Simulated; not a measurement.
**C5H12O (3-pentanol): CAM-B3LYP/6-31G(d) (spherical functions)**

What is the energy change on altering one bond length of C5H12O (3-pentanol) at CAM-B3LYP/6-31G* (spherical functions)? 

The calculation is run with an electronic-structure code.

43 further runs of the same task are left out: 43 set aside as unsound or not needed. Runs told in other sessions of the task aren't counted.

## (1) The structure to begin with

C5H12O has 18 atoms, charge 0, and is taken as a singlet. SMILES: `CCC(O)CC`. The coordinates come from a PBE0-D4/def2-TZVP relaxation. This is one conformer, not always the lowest.

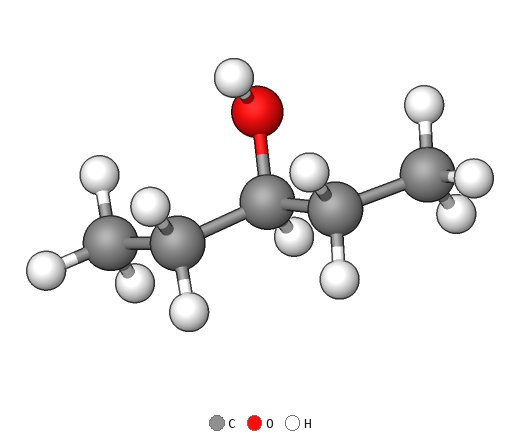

Viewed from a chosen angle; carbon grey, oxygen red, hydrogen white.

## (2) A single-point energy at CAM-B3LYP/6-31G(d) (spherical functions)

Contents of job.yaml:

```yaml
crystal:
  periodic: [false, false, false]
  atoms:
    - {symbol: C, position_ang: [-1.248890, 2.220420, 0.171770]}
    - {symbol: C, position_ang: [-0.896230, 0.831010, 0.670570]}
    - {symbol: C, position_ang: [0.052150, 0.081390, -0.252810]}
    - {symbol: O, position_ang: [1.267810, 0.792200, -0.433460]}
    - {symbol: C, position_ang: [0.307300, -1.342000, 0.219210]}
    - {symbol: C, position_ang: [1.169840, -2.147090, -0.735510]}
    - {symbol: H, position_ang: [-0.349600, 2.820400, 0.022470]}
    - {symbol: H, position_ang: [-1.772970, 2.169380, -0.786670]}
    - {symbol: H, position_ang: [-1.896770, 2.744200, 0.877920]}
    - {symbol: H, position_ang: [-0.433970, 0.892690, 1.665330]}
    - {symbol: H, position_ang: [-1.805630, 0.233590, 0.796870]}
    - {symbol: H, position_ang: [-0.388620, 0.045860, -1.257010]}
    - {symbol: H, position_ang: [1.700810, 0.853870, 0.423850]}
    - {symbol: H, position_ang: [-0.657490, -1.839360, 0.366490]}
    - {symbol: H, position_ang: [0.779800, -1.298490, 1.210110]}
    - {symbol: H, position_ang: [0.678420, -2.257830, -1.706140]}
    - {symbol: H, position_ang: [2.127200, -1.652050, -0.906990]}
    - {symbol: H, position_ang: [1.366830, -3.148200, -0.346000]}
basis:
  gaussian:
    orbitals: 6-31G_st_-spherical.json
output:
  orbitals: {seedname: orbitals}
accuracy: high
hamiltonian:
  xc: {name: CAM-B3LYP}
```

The basis set 6-31G* is read from a file made from the Basis Set Exchange's data (not shown).

Run with:

```console
$ dft run job.yaml --threads 1 --pin off --max-ram 3480MiB --events-out events.jsonl --progress --plain --runs-dir runs
```

What it wrote:

```text
Warning: RAYON_NUM_THREADS=1 ignored (pool sized by the plan → 1); use --threads N
Functional definition: CAM-B3LYP
  name "CAM-B3LYP"
  parameter alpha = 0.19
  parameter beta = 0.46
  parameter omega = 0.33/bohr
  parameter ac = 0.81
  exchange = (1 - alpha - beta)*b88_x + beta*b88_x_sr(omega) + alpha*exact_x + beta*exact_x_lr(omega)
  correlation = (1 - ac)*vwn5_c + ac*lyp_c
2819 factors; integrals over basis functions are off by at most 8.8e-9 eV
532 factors; integrals over basis functions are off by at most 2.5e-9 eV
mean field evaluation 1: about -7416.8706 eV, gradient 5.5e1 eV
mean field evaluation 2: about -7418.0612 eV, gradient 5.2e1 eV
mean field evaluation 4: about -7423.5268 eV, gradient 2.0e0 eV
mean field evaluation 8: about -7423.8821 eV, gradient 1.3e-1 eV
mean field evaluation 16: about -7423.8821 eV, gradient 5.0e-5 eV
mean field -7423.88214979 eV, -272.8226369167 hartree, gradient 3.8e-8 eV, S^2 0.000000; 0 other end points of the search recorded, 0 dependent functions left out
reference -7423.88217021 eV, -272.8226376671 hartree; 25, 25 occupied and 83, 83 virtual orbitals, 2819 factors
Total energy: -7423.88217021 eV, -272.8226376671 hartree
```

It took 14 s on 1 thread of AMD EPYC 7R43 (Zen 3), shared host; peak memory 0.55 GiB.

## (3) The distorted shape

Contents of molecule.yaml:

```yaml
crystal:
  periodic: [false, false, false]
  atoms:
    - symbol: C
      position_ang: [-1.533384, 2.445290, 0.448764]
    - symbol: C
      position_ang: [-1.180724, 1.055880, 0.947564]
    - symbol: C
      position_ang: [0.052150, 0.081390, -0.252810]
    - symbol: O
      position_ang: [1.267810, 0.792200, -0.433460]
    - symbol: C
      position_ang: [0.307300, -1.342000, 0.219210]
    - symbol: C
      position_ang: [1.169840, -2.147090, -0.735510]
    - symbol: H
      position_ang: [-0.634094, 3.045270, 0.299464]
    - symbol: H
      position_ang: [-2.057464, 2.394250, -0.509676]
    - symbol: H
      position_ang: [-2.181264, 2.969070, 1.154914]
    - symbol: H
      position_ang: [-0.718464, 1.117560, 1.942324]
    - symbol: H
      position_ang: [-2.090124, 0.458460, 1.073864]
    - symbol: H
      position_ang: [-0.388620, 0.045860, -1.257010]
    - symbol: H
      position_ang: [1.700810, 0.853870, 0.423850]
    - symbol: H
      position_ang: [-0.657490, -1.839360, 0.366490]
    - symbol: H
      position_ang: [0.779800, -1.298490, 1.210110]
    - symbol: H
      position_ang: [0.678420, -2.257830, -1.706140]
    - symbol: H
      position_ang: [2.127200, -1.652050, -0.906990]
    - symbol: H
      position_ang: [1.366830, -3.148200, -0.346000]
basis:
  gaussian: {orbitals: 6-31G_st_-spherical.json}
hamiltonian: {xc: {name: CAM-B3LYP}}
accuracy: high
output: {orbitals: {seedname: orbitals}}
```

The basis set 6-31G* is read from a file made from the Basis Set Exchange's data (not shown).

Run with:

```console
$ dft run molecule.yaml --threads 1 --pin off --max-ram 3480MiB --events-out events.jsonl --progress --plain --runs-dir runs
```

What it wrote (excerpt; [...] marks lines left out):

```text
Warning: RAYON_NUM_THREADS=1 ignored (pool sized by the plan → 1); use --threads N
[... 8 set-up lines as earlier in the session ...]
2814 factors; integrals over basis functions are off by at most 8.2e-9 eV
547 factors; integrals over basis functions are off by at most 1.8e-9 eV
mean field evaluation 1: about -7415.7148 eV, gradient 5.4e1 eV
mean field evaluation 2: about -7416.7664 eV, gradient 5.2e1 eV
mean field evaluation 4: about -7422.1384 eV, gradient 1.9e0 eV
mean field evaluation 8: about -7422.4868 eV, gradient 1.5e-1 eV
mean field evaluation 16: about -7422.4869 eV, gradient 5.3e-5 eV
mean field -7422.48686255 eV, -272.7713610564 hartree, gradient 1.6e-8 eV, S^2 0.000000; 0 other end points of the search recorded, 0 dependent functions left out
reference -7422.48688344 eV, -272.7713618242 hartree; 25, 25 occupied and 83, 83 virtual orbitals, 2814 factors
Total energy: -7422.48688344 eV, -272.7713618242 hartree
```

Run time: 14 s. Hardware: 1 thread of AMD EPYC 7R43 (Zen 3), shared host; peak memory 0.54 GiB.

## (4) What came out

Level: CAM-B3LYP/6-31G* (spherical functions).

| quantity | value |
| --- | --- |
| first shape: total energy | -272.82264 Eh |
| first shape: HOMO energy | -8.83 eV |
| first shape: LUMO energy | 3.32 eV |
| first shape: HOMO–LUMO gap | 12.15 eV |
| distorted shape: total energy | -272.77136 Eh |
| distorted shape: HOMO energy | -8.08 eV |
| distorted shape: LUMO energy | 3.13 eV |
| distorted shape: HOMO–LUMO gap | 11.22 eV |
| energy change with the C2–C3 bond stretched from 1.521 to 1.978 Å | 1.395 eV |

In words: With the C2–C3 bond stretched from 1.521 to 1.978 Å the energy rises by 1.40 eV (135 kJ/mol). The first shape isn't relaxed at this level, so the change isn't measured from a minimum.
